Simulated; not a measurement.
# Monolayer GaSb (honeycomb type, a generated structure) with one Bi in place of Sb in a 2 × 2 cell: simulated STM

Aim: relax monolayer GaSb (honeycomb type, a generated structure) with one Bi in place of Sb in a 2 × 2 cell, then simulate its STM images at several biases.

Program: an electronic-structure code. Level of theory: DFT PBE+D3(BJ), scalar-relativistic, plane waves, PAW. These are calculated values, not measurements.

### 1 Starting point

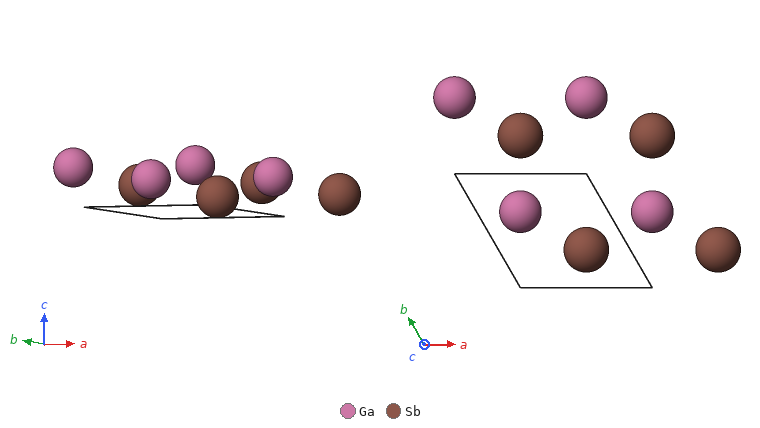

The starting structure, seen from the side (left, normal up) and from above (right) (gallium pink, antimony brown; 2×2 surface cells, with atoms on the cell's edges repeated; the outline under the slab is one cell, and the vacuum is left out).

As a file:

```cif
data_structure
_symmetry_space_group_name_H-M 'P3m1'
_symmetry_Int_Tables_number 156
_cell_length_a 4.4293
_cell_length_b 4.4293
_cell_length_c 20.5220
_cell_angle_alpha 90.000
_cell_angle_beta 90.000
_cell_angle_gamma 120.000
_cell_volume 348.68
loop_
_atom_site_label
_atom_site_type_symbol
_atom_site_symmetry_multiplicity
_atom_site_Wyckoff_symbol
_atom_site_fract_x
_atom_site_fract_y
_atom_site_fract_z
_atom_site_occupancy
Ga1 Ga 1 b 0.33333 0.66667 0.51272 1
Sb1 Sb 1 c 0.66667 0.33333 0.48728 1
```

Free-standing sheet.

### 2 Relaxing the sheet and its cell in the plane

Input file input.yaml:

```yaml
crystal:
  lattice:
    - [4.42931688, 0.0, 0.0]
    - [-2.21465844, 3.83590094, 0.0]
    - [0.0, 0.0, 20.5219999694]
  atoms:
    - { symbol: Ga, position: [0.33333333, 0.66666667, 0.5127180579] }
    - { symbol: Sb, position: [0.66666667, 0.33333333, 0.4872819421] }
basis:
  ecutwfc: 420.0
  fft_grid_basis: typed
kpoints:
  mp_grid: { grid: [9, 9, 1] }
hamiltonian:
  xc: pbe
  dispersion: d3bj
  pseudopotentials: { kind: paw }
scf:
  occupations: { method: gaussian, width: 0.05 }
output:
  forces: true
  eigenvalues: true
  stress: true
efield:
  axis: 3
  dipole_correction: true
  ramp_width: 0.04
relax:
  adjacent_minimum: "off"
  f_tol: 0.02
  max_steps: 60
  cell: { fix: [c, alpha, beta], stress_tol: 0.05 }
```

Command:

```console
dft run input.yaml --threads 4 --pin off --max-ram 8847MiB --backend cpu --events-out ev --progress --plain --runs-dir out
```

Log (excerpt; [...] marks lines left out):

```text
Warning: RAYON_NUM_THREADS=4 ignored (pool sized by the plan → 4); use --threads N
[...]
Pseudopotentials: kind: paw
Pseudopotential: Ga, paw, valence charge 13, recommended cutoff 420 eV (normal), Ga.paw
Pseudopotential: Sb, paw, valence charge 15, recommended cutoff 420 eV (normal), Sb.paw
Functional definition: PBE
[...]
Crystal: 2 atoms, lattice volume = 348.677 Å³
Basis set: ecut = 420 eV, 6855 PW (Γ), exchange–correlation on 60×60×288 points (8 copies of the dense FFT grid, shifted against one another)
Bands: 18, of which v1, the nominal top of the filled ones, is band 14 counted from 1 (13 counted from 0)
Symmetry: 6 space group operations
Space group: P3m1 (ITA 156), of the structure as read, at distance tolerance 7.0e-5 Å
[...]
  k-point 0: bands = ["-30.8951", "-30.8951", "-30.8523", "-30.8498", "-30.8498", "-17.4084", "-17.3527", "-17.3527", "-17.2899", "-17.2899", "-12.7775", "-5.3732", "-2.8584", "-2.8584", "-1.9292", "0.0932", "1.3685", "1.3685"]
[...]
--- Relaxed structure (4 steps of the walk, 4 accepted, 1 SCFs on fresh bases) ---
  F+E_penalty+E_count = -10267.35017637 eV   max|allowed force component| = 3.441e-3 eV/Å   (the final SCF, on the basis selected at the relaxed cell)
  cell:  # Å, volume = 336.7226 Å³
    - [4.352722483987032, 6.464000171638991e-34, -2.5597218938202246e-81]
    - [-2.176361241993516, 3.7695682467564744, -4.0067798612059394e-81]
    - [-1.1859754911725235e-80, -2.828343176911687e-80, 20.5219999694]
  atoms:
    - { symbol: Ga, position: [0.33333333333333337, 0.6666666666666666, 0.5171002499100892] }
    - { symbol: Sb, position: [0.6666666666666666, 0.3333333333333333, 0.4828997500899109] }
```

Run time: 9.8 s. Hardware: 4 threads of Intel Xeon 6975P-C (Granite Rapids), shared host; peak memory 0.68 GiB.

Step by step:

| step | energy from step 1 (eV/cell) | largest force component (eV/Å) |
| --- | --- | --- |
| 1 | 0.0000 | 0.2983 |
| 2 | -0.0319 | 0.2318 |
| 3 | -0.0408 | 0.0265 |
| 4 | -0.0415 | 0.0034 |
| 5 | -0.0410 | 0.0034 |

Step 1 is the start. Step 5 repeats the geometry before it on a plane-wave basis chosen anew for that cell, so its energy need not be comparable with the rows above.

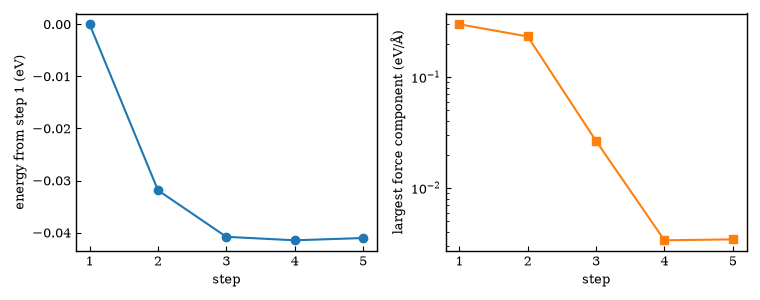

Energy and largest force along the relaxation.

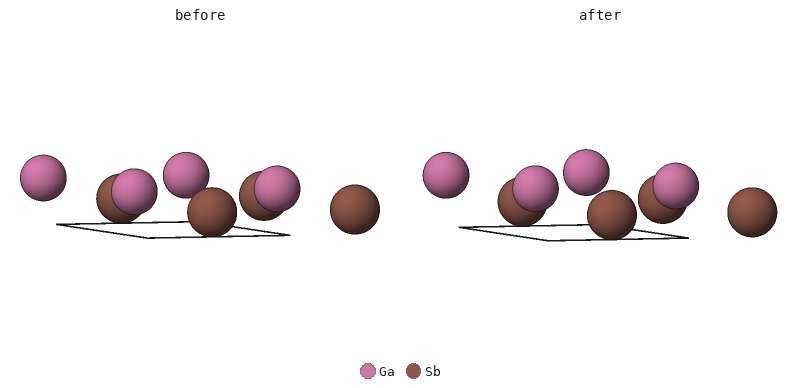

Before and after, at one scale.

|  | before | after | change |
| --- | --- | --- | --- |
| a (Å) | 4.429 | 4.353 | -1.7 % |
| b (Å) | 4.429 | 4.353 | -1.7 % |
| γ (°) | 120.00 | 120.00 | +0.0 % |
| thickness between outer atoms (Å) | 0.522 | 0.702 | +34.5 % |

A dipole layer in the vacuum cancels the field that periodic copies would set up if the slab's two faces differ.

Read from this run: gap on the mesh 0.93 eV; dipole along +c 0.046 e·Å per cell.

### 3 The cell for the images

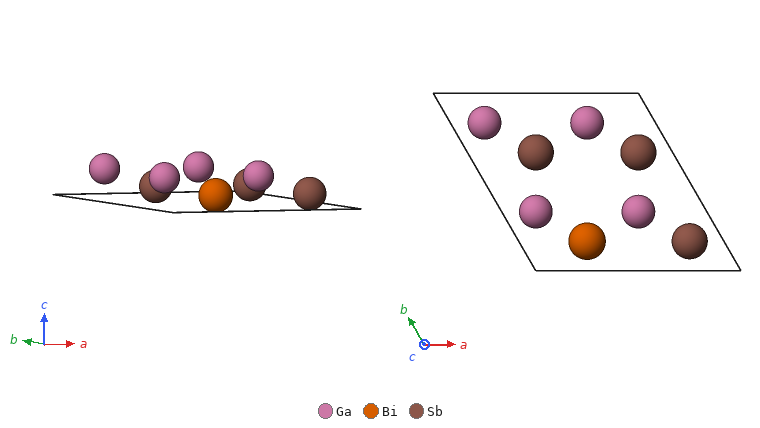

Bi in place of Sb before relaxation, seen from the side (left, normal up) and from above (right); gallium pink, bismuth orange, antimony brown. 1×1 surface cells are drawn, with atoms on the cell's edges repeated; the outline under the slab is one cell, and the vacuum is left out.

(Continued in part 2 of 3.)
